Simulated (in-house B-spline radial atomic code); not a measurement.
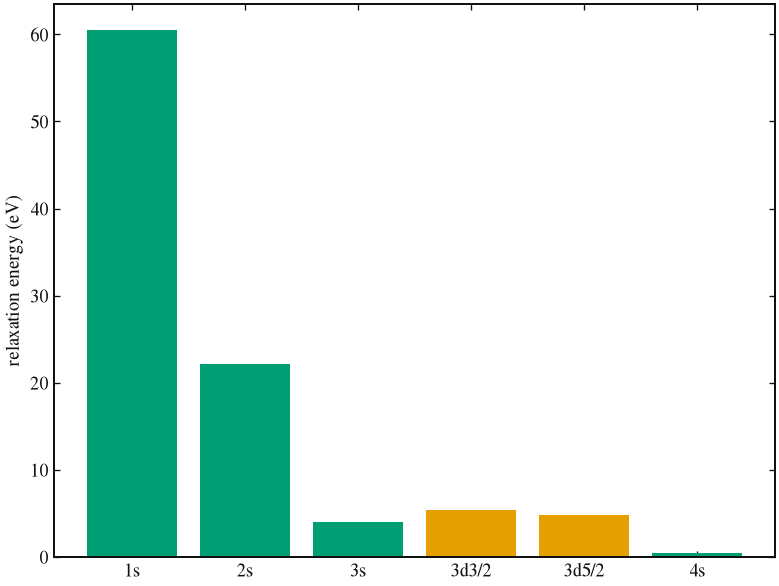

System: the U⁶¹⁺ ion, configuration [Ar] 3d10 4s2 4p1 (open shells shared over both j by 2j + 1). Method: Dirac-Hartree-Fock, average of configuration, Fermi nucleus, basis-set limit; computed with an in-house B-spline radial code. One electron is taken from each of the shells shown in turn, and the ion is relaxed; bars are coloured by l. The plot shows the relaxation energy, Koopmans' value −ε less the difference of self-consistent energies.

Read the relaxation energies.

Answer. Among the shells shown the largest bar is that of 1s. 1s: −ε = 120.2 keV, relaxed 120.1 keV, relaxation 60.5 eV; 2s: −ε = 25.62 keV, relaxed 25.60 keV, relaxation 22.1 eV; 3s: −ε = 9107 eV, relaxed 9103 eV, relaxation 4.01 eV; 3d3/2: −ε = 7288 eV, relaxed 7283 eV, relaxation 5.33 eV; 3d5/2: −ε = 7097 eV, relaxed 7092 eV, relaxation 4.78 eV; 4s: −ε = 4448 eV, relaxed 4447 eV, relaxation 0.405 eV.

Run times: 7 timed runs behind this took 0.44 to 0.64 s of wall time each (median 0.44 s), on one thread (processor not recorded).
